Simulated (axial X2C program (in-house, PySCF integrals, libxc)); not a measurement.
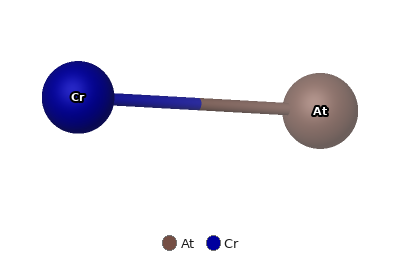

Figure 1. The molecule at the reference distance of 2.905 Å.

Run report: AtCr⁻, relativistic diatomic calculation

- system: AtCr⁻, single determinant with Ω = 3.
- method: BHandHLYP, two-component X2C with atomic mean-field Coulomb and Gaunt terms, At dyall-acv3z, Cr dyall-acv3z (cores contracted) (axial X2C program (in-house, PySCF integrals, libxc))

## Outcome

- outcome: not converged in a step after the SCF shown
- hardware: 1 thread of INTEL XEON PLATINUM @ 2.30GHz (Emerald Rapids), 24 GiB of memory available, shared host
- wall time: 14 s
- peak memory: 1 GiB

## Diagnosis

The SCF whose log is shown converged, but a later step did not. The run therefore gave no full result.

## The input
```
{"zs": [85, 24], "q": -1, "bas": ["dyall-acv3z", "dyall-acv3z"], "levels": ["PBE0", "HF", "BHandHLYP"], "cc": true, "r0": 2.69, "thr": -1.0, "nmax": 90, "npts": 10, "nst": 2, "ntry": 6}
```

The line is the task of a batch: nuclear charges, charge, bases, the levels to run, a first guess of the distance and further settings. This report covers BHandHLYP with spin-orbit coupling. The log is that of the reference distance 2.905 Å.

The run was one of a batch that the task file lists, launched with:
```bash
python <driver script> task.json out
```

## Output
```
two-component X2C + atomic mean field  BHandHLYP
basis functions 288  fitting functions 1590  grid points 5806
iter        total energy     max residual
   1     -23935.257938383     3.89e-01
   2     -23935.262409416     8.70e-03
   3     -23935.262485327     8.65e-02
   4     -23935.263047962     5.69e-03
   5     -23935.263058339     1.65e-03
   6     -23935.263065053     1.13e-03
   7     -23935.263066027     1.81e-04
   8     -23935.263066445     2.17e-04
   9     -23935.263066601     1.22e-04
  10     -23935.263066636     2.56e-05
  11     -23935.263066649     2.65e-05
  12     -23935.263066652     1.29e-05
converged
one-electron -33418.64241301  Coulomb 9605.50733944  exact exchange -231.56612911  xc functional -238.93813480  nuclear repulsion 371.60809304  atomic mean-field constant -23.23182222
```

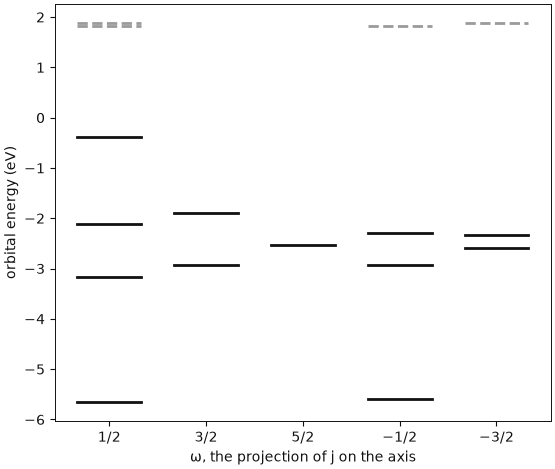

Figure 2. Orbital energies near the frontier at 2.90 Å, filled (solid) and empty (dashed). The highest filled spinor (1/2; 49 % Cr s, 27 % Cr p) lies at −0.38 eV, the lowest empty one (1/2; 94 % Cr p, 4 % Cr s) at 1.83 eV.
